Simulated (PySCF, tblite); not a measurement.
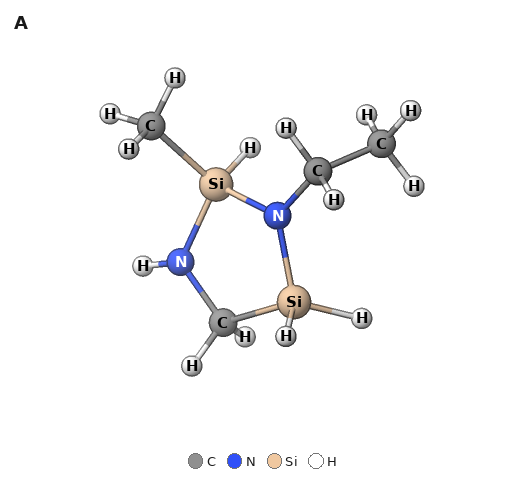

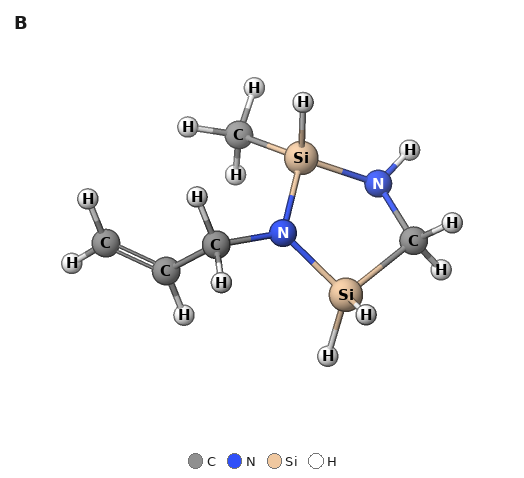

Two related species, optimised with GFN2-xTB; properties computed with PySCF 2.14.0. Both: charge 0, singlet.

Question. Identify both.

Answer. A is C4H14N2Si2 (CCN1[SiH2]CN[Si@H]1C), B is C5H14N2Si2 (C=CCN1[SiH2]CN[Si@H]1C).

Compare them. With PBE0/pcSseg-1: dipole moment (D), HOMO–LUMO gap (eV), HOMO energy (Kohn–Sham orbital) (eV).

| quantity | A | B |
| --- | --- | --- |
| dipole moment (D) | 0.51 | 0.66 |
| HOMO–LUMO gap (eV) | 7.08 | 6.74 |
| HOMO energy (Kohn–Sham orbital) (eV) | −6.43 | −6.49 |

Each is one conformer, and GFN2-xTB frequency runs at these geometries show minima.

The geometry is semi-empirical. Around Si such bond lengths and angles can be off by a tenth of an ångström or more and by several degrees, and values that hang on the shape move with them.

Time and hardware: 4 timed runs behind this (inputs of 22 to 23 atoms) took 1.1 to 64 s of wall time each, on one thread of Arm Neoverse V1. The hosts were shared with other jobs.
